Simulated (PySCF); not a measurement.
**Geometry relaxation, with input and output: CH₅Cl₂GeP**

System: CH₅Cl₂GeP, SMILES [CH3][Ge]([PH2])([Cl])[Cl].
Method: B3LYP/pcSseg-1 tight geometry optimisation and Hessian, gas phase (PySCF 2.14.0).

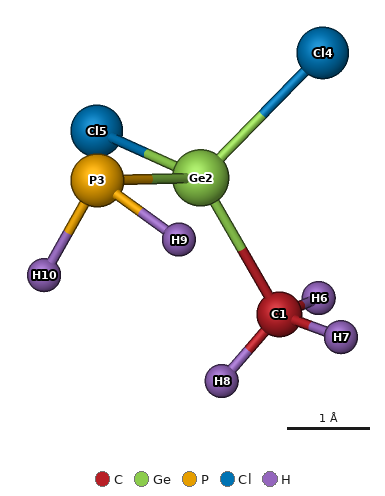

Fig. 1: The starting structure (ball-and-stick view, seen at a tilt; atoms are numbered from 1 in the order of the input). Sticks mark near contacts. Bond lengths as drawn: Cl–Ge 2.14 Å, C–Ge 2.02 Å, C–H 1.08 Å, Ge–P 2.35 Å and H–P 1.39 Å.

**Input file**
```
{"job": {"xc": "B3LYP", "basis": "pcSseg-1", "grid": 2, "temperatures": [200, 500], "kind": "geom"}, "charge": 0, "multiplicity": 1}
C     -1.351666    -0.607245    -0.070420
Ge     0.121888     0.764068     0.102187
P      2.369611     0.093883    -0.101231
Cl    -0.295777     2.273526    -1.358635
Cl    -0.156234     1.701973     2.008291
H     -2.304070    -0.117198     0.100450
H     -1.344852    -1.036740    -1.066733
H     -1.218218    -1.394011     0.664689
H      2.049747    -0.723855    -1.181176
H      2.165102    -0.935784     0.812467
```

The first line tells a small driver script what to run in PySCF; the rest is the geometry in Å.

Launch command:
```bash
OMP_NUM_THREADS=1 python <driver script> task.json out
```

**The program's output**
```
step   0  E = -91969.2244041 eV  max force = 1.28378
step   1  E = -91969.3202345 eV  max force = 0.41364
step   2  E = -91969.3246272 eV  max force = 0.26023
step   3  E = -91969.3147848 eV  max force = 0.55382
step   4  E = -91969.3308142 eV  max force = 0.07758
step   5  E = -91969.3303171 eV  max force = 0.11111
step   6  E = -91969.3303049 eV  max force = 0.10209
step   7  E = -91969.3305390 eV  max force = 0.08961
step   8  E = -91969.3313355 eV  max force = 0.01287
step   9  E = -91969.3313858 eV  max force = 0.00744
step  10  E = -91969.3313919 eV  max force = 0.00447
step  11  E = -91969.3313935 eV  max force = 0.00078
step  12  E = -91969.3313935 eV  max force = 0.00078
step  13  E = -91969.3313936 eV  max force = 0.00018
harmonic wavenumbers (cm-1): 98.3 112.4 124.5 133.5 149.2 163.1 169.4 340.1 397.4 401.4 591.6 685.3 717.0 824.5 826.1 1106.0 1267.2 1444.5 1446.9 2372.4 2386.0 3037.2 3133.6 3135.9
```

**Trajectory as extended XYZ (Å, eV, eV/Å), 10 of the 14 frames kept, from step=0 to step=13**
```
10
Properties=species:S:1:pos:R:3:forces:R:3 step=0 energy=-91969.22440
C    -1.3517   -0.6072   -0.0704    0.7742   0.5817   0.0642
Ge    0.1219    0.7641    0.1022   -0.5160  -1.2838  -0.1874
P     2.3696    0.0939   -0.1012    0.0208   1.0593   0.1152
Cl   -0.2958    2.2735   -1.3586   -0.0385   0.4605  -0.5206
Cl   -0.1562    1.7020    2.0083    0.0151   0.2626   0.6375
H    -2.3041   -0.1172    0.1004   -0.2234   0.2230   0.0597
H    -1.3449   -1.0367   -1.0667    0.0606  -0.0872  -0.2917
H    -1.2182   -1.3940    0.6647    0.0950  -0.1904   0.2258
H     2.0497   -0.7239   -1.1812   -0.1292  -0.4406  -0.7082
H     2.1651   -0.9358    0.8125   -0.0586  -0.5851   0.6056
10
Properties=species:S:1:pos:R:3:forces:R:3 step=1 energy=-91969.32023
C    -1.3370   -0.5966   -0.0573   -0.2178  -0.1482  -0.0212
Ge    0.0753    0.7270    0.1088    0.0865   0.4136   0.0384
P     2.3216    0.1219   -0.0715   -0.0917  -0.3305  -0.0891
Cl   -0.2684    2.2662   -1.4334    0.0297  -0.2015   0.2232
Cl   -0.1361    1.6933    2.0783    0.0025  -0.1158  -0.2594
H    -2.3089   -0.1028    0.0591    0.0734  -0.0356  -0.0070
H    -1.2900   -1.0709   -1.0449    0.0119   0.0471   0.0706
H    -1.2248   -1.3600    0.7214    0.0024   0.0568  -0.0447
H     2.0682   -0.6568   -1.2599    0.0561   0.1450   0.2246
H     2.1356   -1.0027    0.8093    0.0469   0.1691  -0.1353
10
Properties=species:S:1:pos:R:3:forces:R:3 step=3 energy=-91969.31478
C    -1.3444   -0.5984   -0.0564    0.2424   0.1590   0.0168
Ge    0.0885    0.7415    0.1101   -0.1298  -0.5538  -0.1018
P     2.3288    0.1044   -0.0746    0.0760   0.3710   0.0383
Cl   -0.2753    2.2526   -1.3893   -0.0291   0.2607  -0.2862
Cl   -0.1583    1.6953    2.0300   -0.0054   0.1691   0.3784
H    -2.3071   -0.0982    0.0644   -0.0582   0.0273   0.0051
H    -1.2941   -1.0639   -1.0431   -0.0121  -0.0366  -0.0457
H    -1.2264   -1.3582    0.7196   -0.0043  -0.0396   0.0275
H     2.0770   -0.6568   -1.2421   -0.0469  -0.1326  -0.2223
H     2.1468   -0.9996    0.7913   -0.0327  -0.2246   0.1899
10
Properties=species:S:1:pos:R:3:forces:R:3 step=4 energy=-91969.33081
C    -1.3463   -0.5988   -0.0524    0.0705   0.0474   0.0079
Ge    0.0805    0.7309    0.1104   -0.0356  -0.0776  -0.0229
P     2.3266    0.1134   -0.0574   -0.0105  -0.0056  -0.0292
Cl   -0.2606    2.2462   -1.4217   -0.0011   0.0297  -0.0316
Cl   -0.1556    1.7056    2.0463   -0.0008   0.0206   0.0531
H    -2.3106   -0.1016    0.0779   -0.0283   0.0163   0.0020
H    -1.3057   -1.0609   -1.0420   -0.0005  -0.0171  -0.0279
H    -1.2248   -1.3645    0.7181    0.0008  -0.0185   0.0181
H     2.0928   -0.6289   -1.2572    0.0031   0.0120   0.0188
H     2.1392   -1.0228    0.7879    0.0023  -0.0071   0.0118
10
Properties=species:S:1:pos:R:3:forces:R:3 step=6 energy=-91969.33030
C    -1.3409   -0.5959   -0.0607   -0.0653  -0.0311  -0.0006
Ge    0.0758    0.7318    0.1037    0.0565   0.1021   0.0249
P     2.3195    0.1133   -0.0733    0.0287   0.0936   0.0313
Cl   -0.2650    2.2580   -1.4267    0.0018  -0.0398   0.0459
Cl   -0.1452    1.6983    2.0547   -0.0001  -0.0268  -0.0599
H    -2.3070   -0.1106    0.1017   -0.0177   0.0114  -0.0008
H    -1.3208   -1.0353   -1.0615    0.0084  -0.0073  -0.0263
H    -1.2012   -1.3810    0.6872    0.0087  -0.0106   0.0217
H     2.0705   -0.6739   -1.2343   -0.0123  -0.0484  -0.0738
H     2.1497   -0.9860    0.8192   -0.0087  -0.0431   0.0376
10
Properties=species:S:1:pos:R:3:forces:R:3 step=7 energy=-91969.33054
C    -1.3503   -0.5981   -0.0543    0.0896   0.0515   0.0093
Ge    0.0804    0.7279    0.1072   -0.0437  -0.0651  -0.0161
P     2.3285    0.1174   -0.0589   -0.0244  -0.0759  -0.0405
Cl   -0.2613    2.2447   -1.4239   -0.0006   0.0261  -0.0281
Cl   -0.1533    1.7015    2.0450   -0.0003   0.0182   0.0464
H    -2.3121   -0.1012    0.0900   -0.0411   0.0295   0.0041
H    -1.3201   -1.0509   -1.0479    0.0011  -0.0251  -0.0462
H    -1.2230   -1.3709    0.7075    0.0040  -0.0309   0.0310
H     2.0986   -0.6381   -1.2542    0.0086   0.0376   0.0649
H     2.1482   -1.0136    0.7993    0.0068   0.0342  -0.0249
10
Properties=species:S:1:pos:R:3:forces:R:3 step=9 energy=-91969.33139
C    -1.3449   -0.5969   -0.0584   -0.0074  -0.0053  -0.0016
Ge    0.0784    0.7305    0.1075    0.0037   0.0039   0.0018
P     2.3235    0.1164   -0.0760    0.0015   0.0042   0.0015
Cl   -0.2691    2.2595   -1.4133    0.0000  -0.0006   0.0010
Cl   -0.1435    1.6896    2.0573   -0.0001  -0.0006  -0.0012
H    -2.3115   -0.0996    0.0638    0.0044  -0.0027  -0.0013
H    -1.2992   -1.0646   -1.0465    0.0000   0.0020   0.0049
H    -1.2286   -1.3603    0.7166   -0.0008   0.0034  -0.0034
H     2.0762   -0.6619   -1.2483   -0.0008  -0.0026  -0.0033
H     2.1544   -0.9940    0.8072   -0.0005  -0.0017   0.0016
10
Properties=species:S:1:pos:R:3:forces:R:3 step=10 energy=-91969.33139
C    -1.3450   -0.5970   -0.0586   -0.0024  -0.0013  -0.0003
Ge    0.0785    0.7306    0.1080   -0.0006   0.0001  -0.0004
P     2.3235    0.1166   -0.0773    0.0007   0.0016   0.0011
Cl   -0.2698    2.2604   -1.4117    0.0002  -0.0002   0.0006
Cl   -0.1428    1.6886    2.0584    0.0000  -0.0006  -0.0006
H    -2.3117   -0.0990    0.0593    0.0041  -0.0027  -0.0009
H    -1.2964   -1.0674   -1.0451   -0.0003   0.0019   0.0045
H    -1.2312   -1.3582    0.7190   -0.0011   0.0028  -0.0035
H     2.0751   -0.6625   -1.2490   -0.0005  -0.0010  -0.0012
H     2.1553   -0.9934    0.8067   -0.0001  -0.0007   0.0007
10
Properties=species:S:1:pos:R:3:forces:R:3 step=12 energy=-91969.33139
C    -1.3451   -0.5970   -0.0587   -0.0001  -0.0003  -0.0003
Ge    0.0785    0.7305    0.1079   -0.0002  -0.0001   0.0002
P     2.3236    0.1168   -0.0778   -0.0001  -0.0003  -0.0002
Cl   -0.2702    2.2608   -1.4112    0.0002   0.0002  -0.0001
Cl   -0.1424    1.6878    2.0586   -0.0001   0.0000   0.0002
H    -2.3117   -0.0988    0.0582    0.0007  -0.0004  -0.0003
H    -1.2959   -1.0680   -1.0448   -0.0001   0.0003   0.0007
H    -1.2319   -1.3576    0.7194   -0.0003   0.0005  -0.0008
H     2.0748   -0.6633   -1.2490    0.0001   0.0001   0.0004
H     2.1558   -0.9927    0.8071   -0.0001  -0.0001   0.0002
10
Properties=species:S:1:pos:R:3:forces:R:3 step=13 energy=-91969.33139
C    -1.3450   -0.5970   -0.0588    0.0000   0.0001  -0.0001
Ge    0.0785    0.7306    0.1079    0.0000   0.0000   0.0000
P     2.3235    0.1168   -0.0782    0.0000  -0.0001   0.0002
Cl   -0.2703    2.2610   -1.4110    0.0002   0.0001   0.0001
Cl   -0.1422    1.6877    2.0587   -0.0001  -0.0001   0.0001
H    -2.3117   -0.0989    0.0582    0.0000   0.0001  -0.0002
H    -1.2959   -1.0678   -1.0450    0.0000   0.0001  -0.0001
H    -1.2318   -1.3577    0.7191   -0.0001   0.0000  -0.0001
H     2.0743   -0.6640   -1.2487    0.0001   0.0000   0.0001
H     2.1560   -0.9921    0.8075   -0.0001  -0.0001   0.0001
```

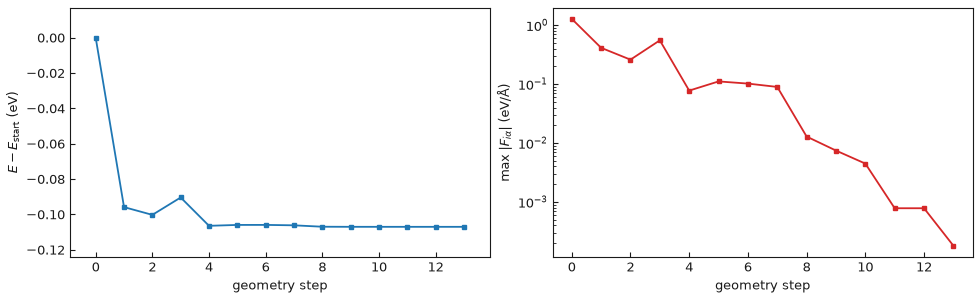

Fig. 2: Progress of the relaxation, step by step (steps are counted from 0).

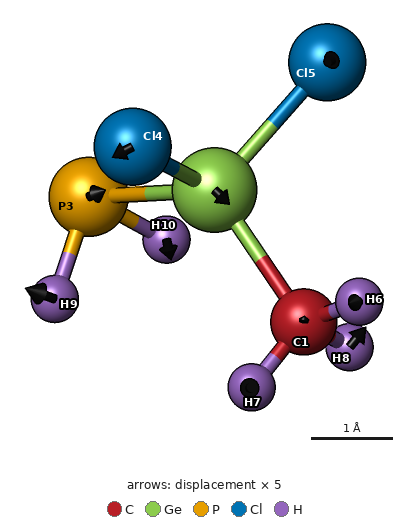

Fig. 3: The starting structure with the displacements as black arrows, magnified 5 times (ball-and-stick view, seen at a tilt). The two geometries are laid on each other by the best rigid fit. The energy falls by 0.107 eV in 13 geometry steps. Largest force component: 1.3 eV/Å at the start, 0.00018 eV/Å at the end. The atom that moves furthest after the best rigid fit is H9 (0.094 Å). By element the largest moves are H 0.094 Å, Cl 0.060 Å, P 0.056 Å, Ge 0.055 Å, C 0.017 Å. Distances before and after: C1–Ge2 2.020 → 1.954 Å, Ge2–Cl4 2.142 → 2.184 Å, P3–H10 1.392 → 1.429 Å, Ge2–P3 2.354 → 2.335 Å. Among the angles that change: P3–Ge2–Cl4 109.1° → 106.4°. (Atoms are counted from 1 in the order of the input.)

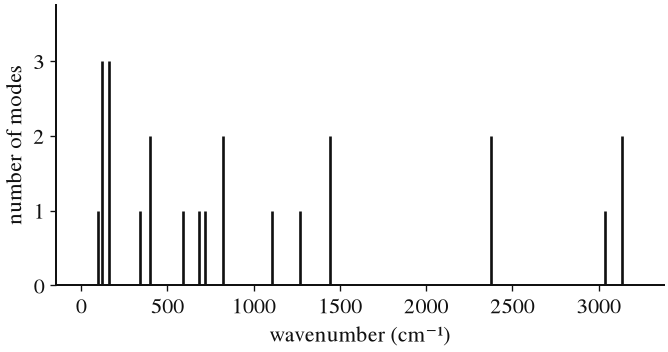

Fig. 4: Harmonic vibrational wavenumbers from the force constants; neighbouring modes closer than 14 cm⁻¹ are counted in one stick. 24 modes from 98 to 3136 cm⁻¹, none imaginary.

**Key numbers**

```tsv
quantity	value
outcome	converged
wavenumbers, lowest and highest	98 and 3136 cm⁻¹
hardware	1 CPU thread, shared host
wall time	30 min
peak memory	0.75 GiB
```

Hardware: one thread of Arm Neoverse N1. The machine was shared with other jobs.
